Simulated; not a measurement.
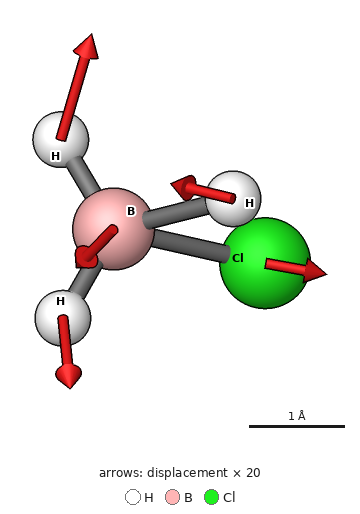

A constrained relaxation of BH$_{3}$Cl (multiplicity 2). The starting structure is drawn; red arrows show the displacements, 20 times their true length. The two geometries are superimposed by the best rigid fit.

The picture is a ball-and-stick view, seen at a tilt.

The reaction that was planned forms H1–Cl3 and breaks H1–B2 (atoms numbered from 1 in input order).

These are results of UKS PBE0-D4/def2-SVP, not measurements.

Input
```yaml
crystal:
  periodic: [false, false, false]
  atoms:
    - {symbol: H, position_ang: [-0.315200, -1.033500, 0.598800]}
    - {symbol: B, position_ang: [0.031800, 0.340600, 0.082900]}
    - {symbol: Cl, position_ang: [0.152500, -1.047500, -1.104400]}
    - {symbol: H, position_ang: [1.059400, 0.745600, 0.461600]}
    - {symbol: H, position_ang: [-0.928500, 0.994700, -0.038900]}
basis:
  gaussian: {orbitals: def2-SVP}
magnetization: {spin_polarized: true, initial_magnetization: 1}
hamiltonian: {xc: pbe0, dispersion: d4}
relax: {f_tol: 0.08, max_steps: 120, escape_saddle: false, constraints: [{distance: [0, 2]}, {distance: [0, 1]}]}
```

Q: Atoms of which element are displaced furthest, and by how much?

A: Hydrogen: up to 0.061 Å, against 0.042 Å for boron.

Q: What happened in the run?

A: H4 moves most after the best rigid fit: 0.061 Å. By element the largest moves are H 0.061 Å, B 0.042 Å, Cl 0.033 Å. Among the contacts that change: B2–H4 1.168 → 1.199 Å, B2–Cl3 1.831 → 1.861 Å. Among the angles between lasting bonds that change: H4–B2–H5 124.3° → 128.4°. The optimiser took 4 steps.

The PBE0-D4/def2-SVP run behind this (5 atoms in its input) took 4.2 s of wall time on 2 threads (processor not recorded). The program was a development build.
